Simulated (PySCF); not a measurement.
The calculation's input:

```
{"job": {"kind": "nmr", "xc": "PBE0", "basis": "pcSseg-1"}, "charge": 0, "multiplicity": 1}
C      1.903928    -1.310374    -0.881563
C      1.414898    -0.643412     0.396875
C      0.118132     0.180734     0.276954
C     -0.163383     0.767885     1.664753
Si     0.373965     1.621314    -0.981352
C     -1.070710    -0.670677    -0.160448
C     -2.434251    -0.008016    -0.060552
F     -0.910199    -1.061098    -1.470742
Cl    -1.167875    -2.217949     0.780327
H      1.211830    -2.074582    -1.221767
H      2.028970    -0.580288    -1.678537
H      2.865737    -1.785020    -0.696961
H      2.195353     0.033197     0.754848
H      1.279427    -1.409239     1.165140
H     -0.996583     1.465646     1.653400
H     -0.382963    -0.025773     2.378564
H      0.714687     1.304654     2.016722
H     -0.581096     2.685734    -0.653172
H      0.173052     1.193300    -2.359864
H      1.730434     2.127406    -0.773267
H     -2.718853     0.134023     0.976356
H     -2.417883     0.949501    -0.576117
H     -3.171372    -0.649982    -0.539517
```

Launched as:

```sh
OMP_NUM_THREADS=1 python probes_run.py task.json out
```

Geometry: GFN2-xTB.

The calculation used PBE0/pcSseg-1, SCF density, gas phase, non-relativistic in PySCF.

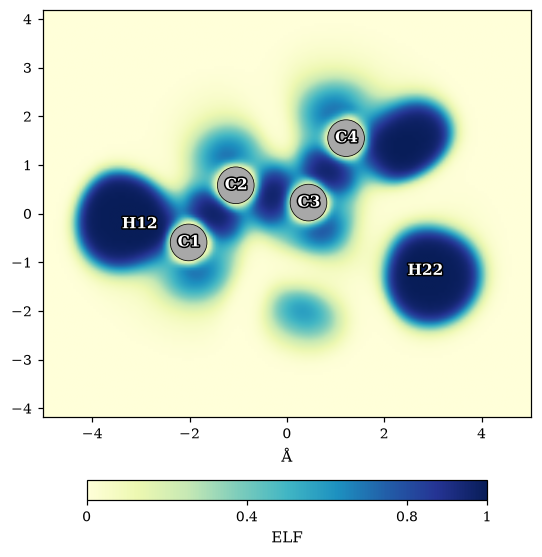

C6H14ClFSi. ELF on the plane of atoms C2, C1 and H12. Grey discs cover the atomic cores.

> Read the bonding off the picture.

The plane passes through C and H nuclei. C–C (1.52 Å): the ELF peaks at about 0.95 between the atoms; localised, covalent bonding. C–H (1.09 Å): the ELF climbs to about 1 towards the hydrogen, as it does in any bond to H (a covalent bond by its length).

The PBE0/pcSseg-1 NMR shielding run behind this (23 atoms in its input) needed 2.1 min on one thread of Arm Neoverse N1, with a peak memory of 1.1 GiB. The host was shared with other jobs.
